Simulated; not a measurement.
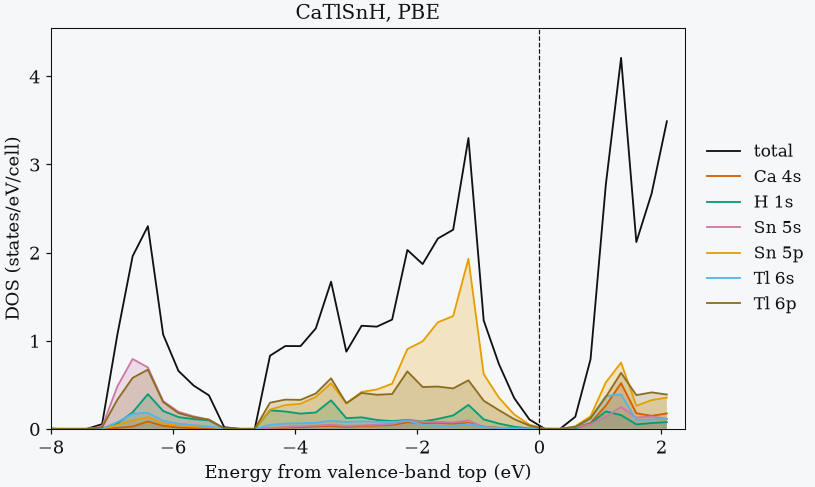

Density of states. Energies are counted from the top of the valence band. The partial curves are projected on Löwdin-orthogonalised atomic shells; they sum to less than the total at higher energies, where shells without a projector contribute.

The input:

```
crystal:
  lattice:
    - [2.26380923, 3.86865268, -0.05342095]
    - [-2.24644362, 3.85862649, -0.02240492]
    - [-0.03513766, -0.04959499, 5.09931218]
  atoms:
    - { symbol: H, position: [0.669584, 0.667768, 0.964294] }
    - { symbol: Sn, position: [0.345013, 0.318751, 0.446577] }
    - { symbol: Tl, position: [0.656388, 0.68382, 0.624443] }
    - { symbol: Ca, position: [0.018165, 0.990537, 0.996668] }
kpoints:
  mp_grid: { grid: [5, 5, 4], shift: [0.5, 0.5, 0.5] }
magnetization:
  spin_polarized: false
scf:
  occupations: { method: methfessel_paxton, width: 0.0484 }
  lower_state_search: "off"
  max_iter: 200
hamiltonian:
  pseudopotentials: { kind: paw }
  xc: pbe
basis:
  ecutwfc: 420
  fft_grid_basis: typed
output:
  forces: true
  stress: true
  eigenvalues: true
  bader: true
  populations: true
  elf: true
  write_potential: true
  volumetric_format: npy
  dos:
    e_range: [-12, 8]
    de: 0.05
    projected: { site_lists: { Ca: [Ca], H: [H], Sn: [Sn], Tl: [Tl] } }
checkpoint:
  read: saved_state
```

### Metal or insulator, going by the density of states?

There is a gap; over the k points computed it is 0.48 eV.

### Which states form the top of the valence band?

By projected weight, the top eV of the valence band is Sn 5p (55 %) and Tl 6p (30 %).

### How wide is the upper valence band?

The upper group of valence states starts about 4.4 eV under the valence-band top, with a gap beneath it; it holds about 6 electrons a cell.

The structure was built from a prototype or by substitution, so it need not be a known phase. The atoms aren't at rest in this cell (largest force 1.8 eV/Å), so the relaxed material can differ. The cell is at 7 GPa in this functional. Spin-orbit coupling is left out, which matters for Tl.

The run behind this (4 atoms in its input) needed 74 s of wall time on one thread (processor not recorded). The program was a development build.
